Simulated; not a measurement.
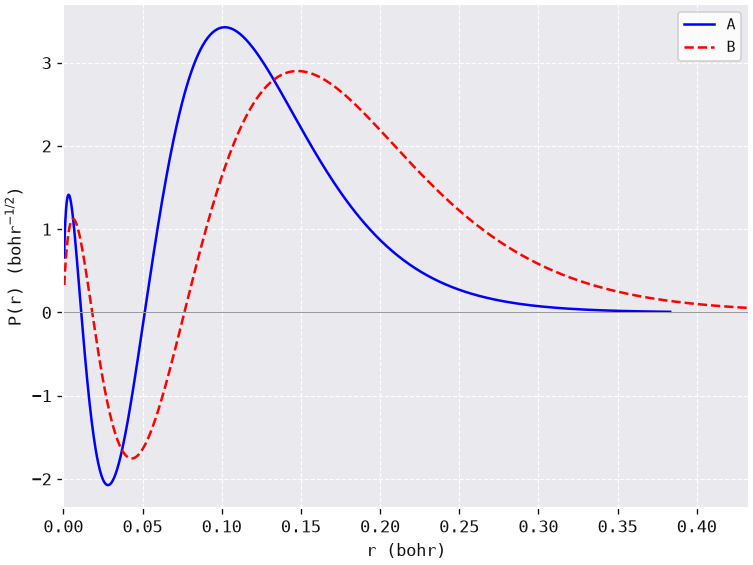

Two nuclei with the same 12 electrons, [Ne] 3s2, were computed: Hs⁹⁶⁺; Po⁷²⁺. All numbers are computed, not measured: Dirac Kohn-Sham, BLYP, spin-unpolarised, spherical densities, finite nucleus (the in-house radial solver).

The plot shows P(r) = r R(r) of the 3s orbital in both runs (large components where relativistic).

### Assign A and B.

A is Hs⁹⁶⁺ (⟨r⟩ = 0.107 bohr, eigenvalue −18.18 keV); B is Po⁷²⁺ (⟨r⟩ = 0.155 bohr, eigenvalue −9515 eV). The larger nuclear charge pulls the orbital in.

Run times: two timed runs behind this needed 0.08 s of wall time each, on one thread (processor not recorded).
